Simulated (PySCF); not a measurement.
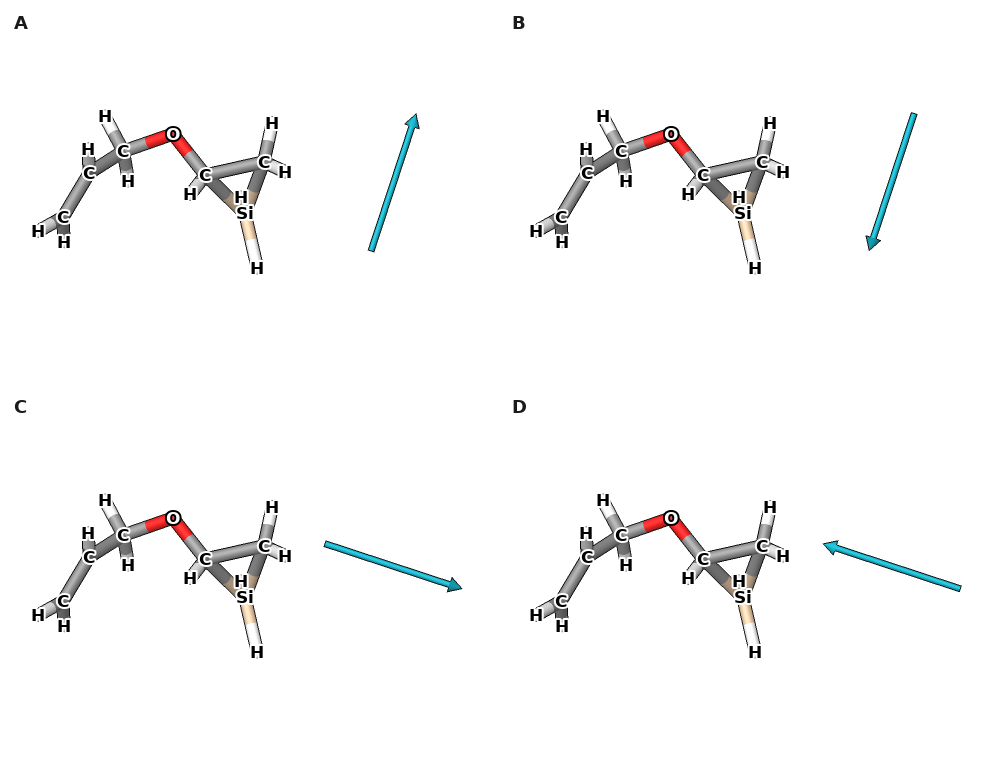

The same molecule four times, each with an arrow. Computed geometry: GFN2-xTB optimisation. No frequency run is at hand to confirm it as a minimum. Method: PBE0/def2-SVPD, gas phase (PySCF 2.14.0).

Which arrow points along the dipole moment, from the negative to the positive end?

Answer. B. The dipole moment is 1.07 D.

The geometry is semi-empirical. Around Si such bond lengths and angles can be off by a tenth of an ångström or more and by several degrees, and values that hang on the shape move with them.

Run time: the TDDFT PBE0/def2-SVPD run behind this (17 atoms in its input) took 85 s (wall time) on one thread of Arm Neoverse N1, with a peak memory of 0.9 GiB. The host was shared with other jobs.
